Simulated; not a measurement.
## Electronic structure of C2H4···C2F4 (SMILES C=C.FC(F)=C(F)F) in real space

Input file:

```
crystal:
  periodic: [false, false, false]
  atoms:
    - {symbol: C, position_ang: [0.530980, 0.472928, -1.754666]}
    - {symbol: C, position_ang: [-0.482554, -0.376610, -1.802026]}
    - {symbol: H, position_ang: [1.518872, 0.161788, -1.431370]}
    - {symbol: H, position_ang: [0.417318, 1.513124, -2.040397]}
    - {symbol: H, position_ang: [-1.469989, -0.067776, -2.127758]}
    - {symbol: H, position_ang: [-0.367082, -1.416483, -1.515877]}
    - {symbol: F, position_ang: [1.564702, 0.651912, 2.082269]}
    - {symbol: C, position_ang: [0.618227, -0.183201, 1.728298]}
    - {symbol: F, position_ang: [1.079840, -1.307872, 1.237056]}
    - {symbol: C, position_ang: [-0.667935, 0.085051, 1.838966]}
    - {symbol: F, position_ang: [-1.131855, 1.213427, 2.317567]}
    - {symbol: F, position_ang: [-1.610424, -0.746189, 1.468036]}
basis:
  gaussian: {orbitals: "def2-TZVPPD.json"}
hamiltonian: {xc: pbe0, dispersion: d4}
output: {orbitals: {seedname: orbitals}}
```

Run with:

```sh
dft run in.yaml --threads 2 --pin off --events-out ev --progress --plain --max-ram 32768MiB --backend cuda --devices 0, --max-vram 18GiB
```

Geometry: PBE0-D4/def2-TZVP.

These are results of RKS PBE0-D4/def2-TZVPPD, not measurements.

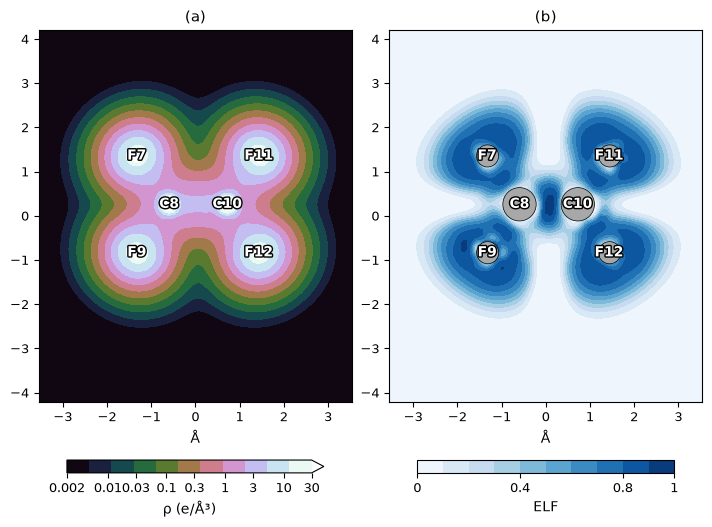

Figure 1. (a) total electron density; (b) electron localisation function on the plane of atoms C8, C10 and F12. Grey discs cover the atomic cores in the ELF map.

### What do the fields say about this system?

The plane passes through F and C nuclei.
C–F (1.31 Å): the density is about 2.5 e/Å³ at the midpoint; the ELF peaks at about 0.85 between the atoms: a shared but strongly polarised pair.
C–C (1.32 Å): the density is about 2.5 e/Å³ at the midpoint; the ELF peaks at about 0.95 between the atoms; a short, multiple covalent bond.
The ELF also peaks beside F9, F12, F7 and F11, away from the bonds: lone-pair regions.

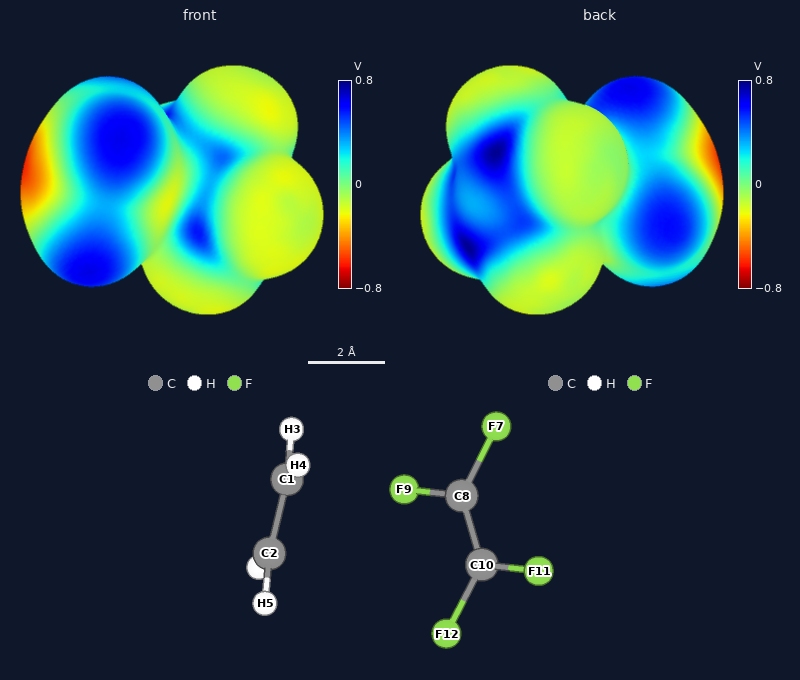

Figure 2. The molecular electrostatic potential painted on the density surface at 0.001 e/bohr³, seen from the front and from behind; the colour scale runs from red (negative) to blue (positive). The bare structure is drawn below in the same view.

### Describe the electrostatic potential map.

The most negative region (about −0.6 V, or −14 kcal/mol for a unit charge) lies over the π face of C1 and C2, the most positive (about +0.7 V, or +16 kcal/mol for a unit charge) over the π face of C8 and C10.

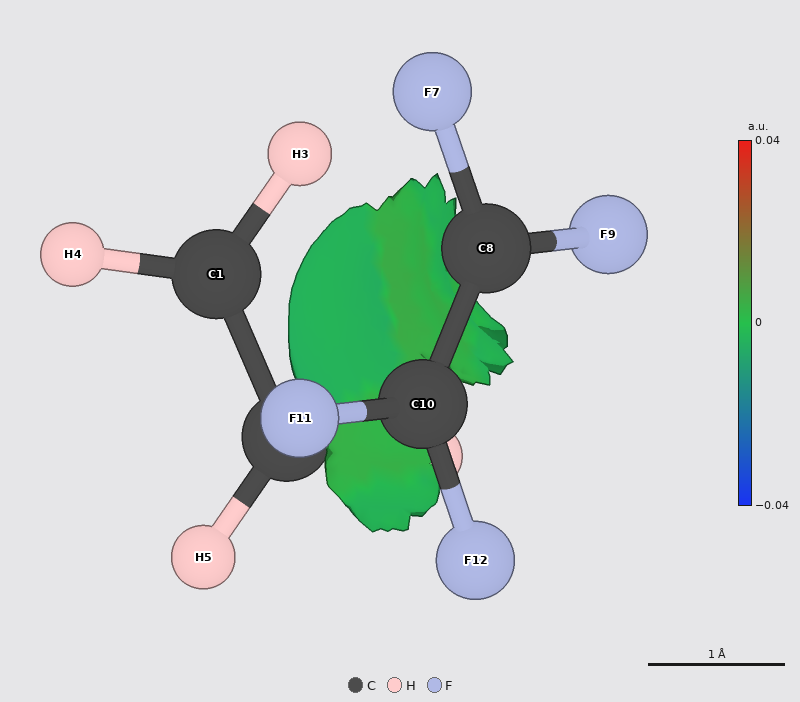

Figure 3. Non-covalent interaction (NCI) plot: the surface where the reduced density gradient is 0.6, for densities under 0.05 a.u., coloured by sign(λ₂)ρ; seen at an oblique angle.

### Which non-covalent interactions does the plot reveal?

Between C8 and C10 on one side and C1 and C2 on the other: a weak contact (green).

The PBE0-D4/def2-TZVPPD run behind this (12 atoms in its input) needed 4.6 s of wall time on one NVIDIA H100 GPU, with 2 threads of AMD EPYC 7R13. The host and GPU were shared with other jobs. The program was a development build.
